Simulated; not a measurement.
# Electrostatic potential of 2 layers of NaCl on Ag(100)

A slab of 2 layers of NaCl on Ag(100) between vacuum on both sides (PBE-D3(BJ), 16 × 16 k-points in the plane). The curve is the electrostatic potential energy of an electron, averaged over planes parallel to the surface; zero is the Fermi level.

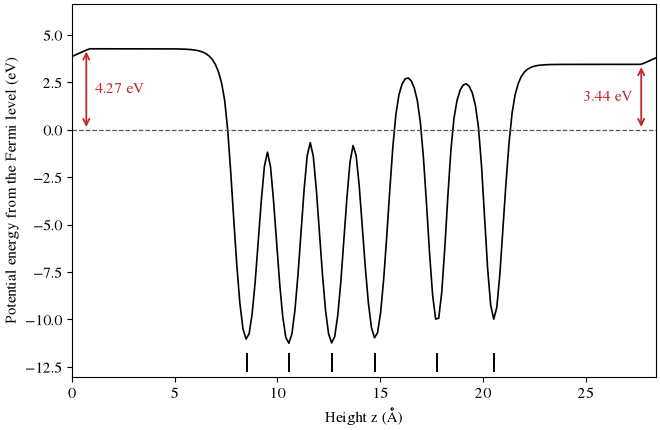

Away from the slab the potential is flat, and its height above the Fermi level is the work function: 3.44 eV on the upper face and 4.27 eV on the lower one. The difference of 0.83 eV is the step that the slab's dipole makes between its two sides. The kink at the cell's edge is the counter-step of the dipole correction. The ticks at the foot mark the six atomic layers, 12.0 Å from the first to the last. Near the atoms the curve depends on how their cores are smoothed; only its flat parts count here. With so few layers the work function can still change by about a tenth of an eV as the slab grows.

Unless a measurement is named, the values are calculated.

Measured cost: 93 s on 4 threads of AMD EPYC 7B13 (Zen 3), shared host (SCF and DOS, PBE-D3(BJ), NaAg4Cl, 12 atoms, k-mesh 16×16×1, cutoff 420 eV).
